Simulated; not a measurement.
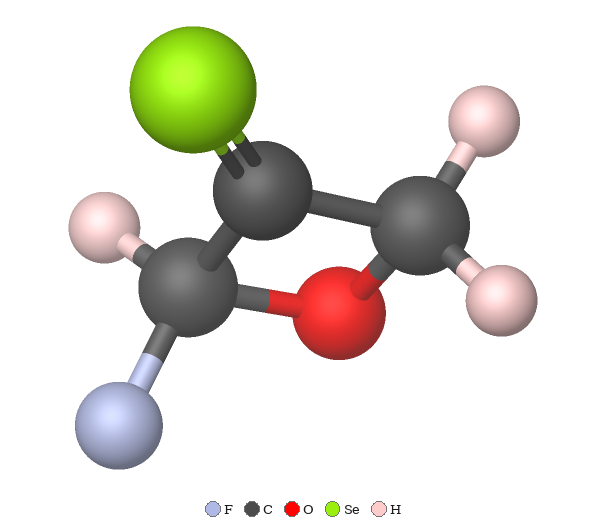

A ball-and-stick model of a molecule.

The geometry was computed by an optimisation with PBE0-D4/def2-TZVP.

Description:

The molecule is C3H3FOSe. SMILES: `F[C@@H]1OCC1=[Se]`. Independent rings (smallest set): 1 of 4 members. Among its groups: ether, C–F bond. This geometry has C1 symmetry. Coordination, clear cases only: 1 O bent.

More results for the same structure follow; atom numbers are the same in all pictures, views and colours differ.

**Geometry**

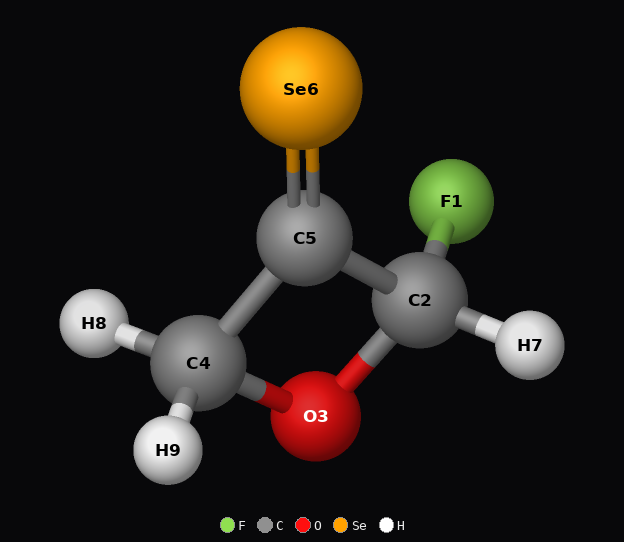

List the bonds and their lengths.

```csv
bond,length (Å),order
F1–C2,1.359,single
C2–O3,1.404,single
C2–C5,1.517,single
C2–H7,1.095,single
O3–C4,1.443,single
C4–C5,1.499,single
C4–H8,1.095,single
C4–H9,1.094,single
C5–Se6,1.732,double
```

**Dipole moment**

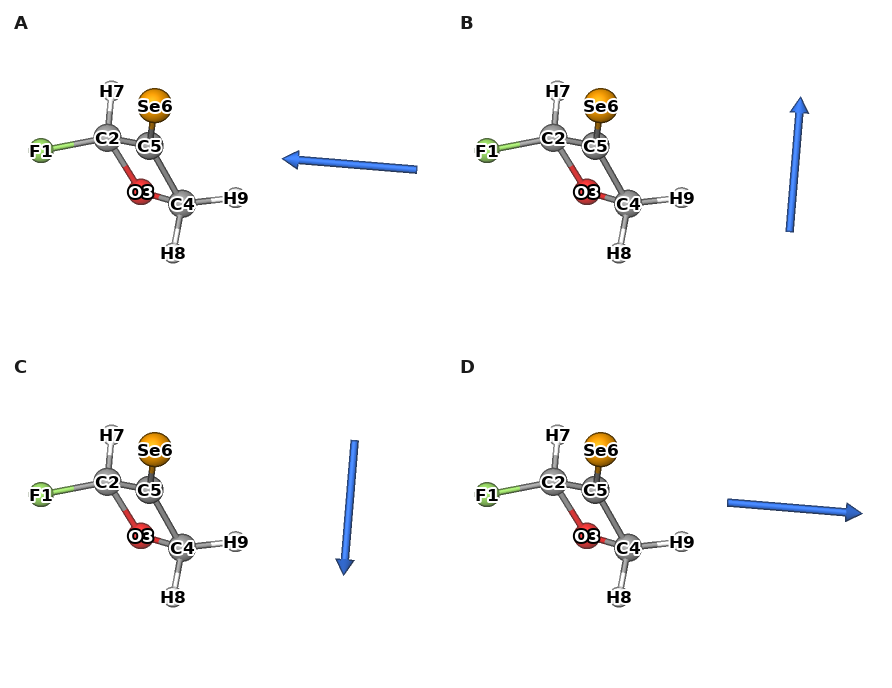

The same molecule four times, each with an arrow. Properties computed with RKS r2SCAN-D4/def2-TZVPP.

Question: Which arrow points along the dipole moment, from the negative to the positive end?

Answer: D. The dipole moment is 1.77 D; it points from the side of F1 to the side of H9 (the outermost atoms at the two ends).

**Levels of theory compared**

Program: an electronic-structure code.

At this fixed geometry, give HOMO–LUMO gap (eV), HOMO energy (eV) at these levels: B97M-V/def2-TZVPP; BLYP-D4/def2-TZVPP; HSE06 (plane-wave form)-D4/def2-TZVPP; PBE-D4/def2-TZVPP; PBE0-D4/def2-QZVPP; SPW92 (LDA)/def2-TZVPP; r2SCAN0-D4/def2-TZVPP; r2SCANh-D4/def2-TZVPP; revPBE-D4/def2-TZVPP.

| level | HOMO–LUMO gap (eV) | HOMO energy (eV) |
| --- | --- | --- |
| B97M-V/def2-TZVPP | 2.23 | −5.99 |
| BLYP-D4/def2-TZVPP | 1.71 | −5.51 |
| HSE06 (plane-wave form)-D4/def2-TZVPP | 2.94 | −6.43 |
| PBE-D4/def2-TZVPP | 1.71 | −5.65 |
| PBE0-D4/def2-QZVPP | 3.72 | −6.86 |
| SPW92 (LDA)/def2-TZVPP | 1.66 | −5.82 |
| r2SCAN0-D4/def2-TZVPP | 3.89 | −6.98 |
| r2SCANh-D4/def2-TZVPP | 2.76 | −6.33 |
| revPBE-D4/def2-TZVPP | 1.73 | −5.59 |

**Vibrations**

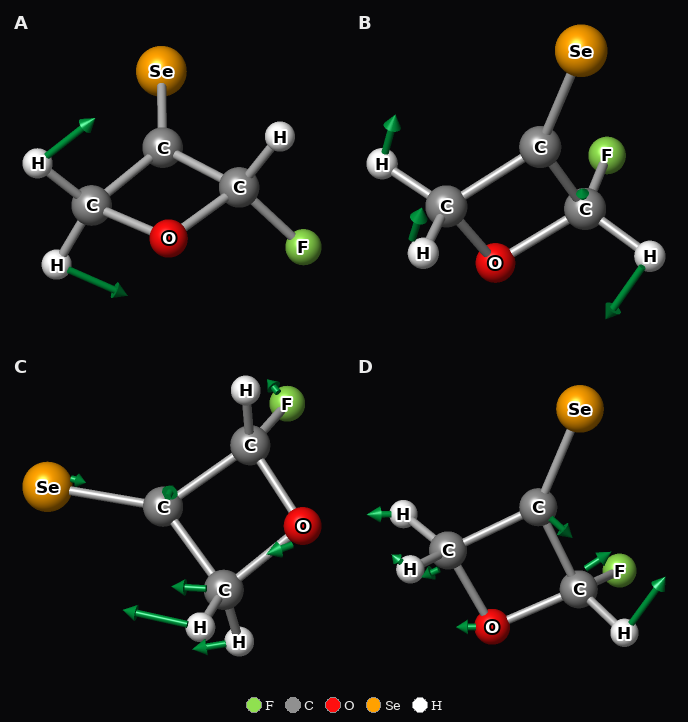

4 normal modes of one molecule or complex, as arrows. Harmonic vibrations computed with RKS PBE0-D4/def2-TZVP at a stationary point of the same level.

Question: Match the panels to the wavenumbers 401 cm⁻¹, 1067 cm⁻¹, 1273 cm⁻¹, 1475 cm⁻¹.

Answer: A: 1475 cm⁻¹, H–C–H bending
B: 1273 cm⁻¹
C: 401 cm⁻¹
D: 1067 cm⁻¹

Timing: 12 timed runs behind this (inputs of 9 atoms) took 1.5 s to 3 min of wall time each (median 5.2 s), on 4 threads of Arm Neoverse V2 (where recorded). Of these: revPBE-D4/def2-TZVPP single point, 2.2 s; PBE-D4/def2-TZVPP single point, 2.6 s; r2SCAN-D4/def2-TZVPP single point, 5.5 s; r2SCANh-D4/def2-TZVPP single point, 5.5 s; PBE0-D4/def2-QZVPP single point, 10 s; PBE0-D4/def2-TZVP vibrational analysis, 3 min. This isn't a like-for-like benchmark. Some hosts were shared, so the times are rough. The program was a development build.
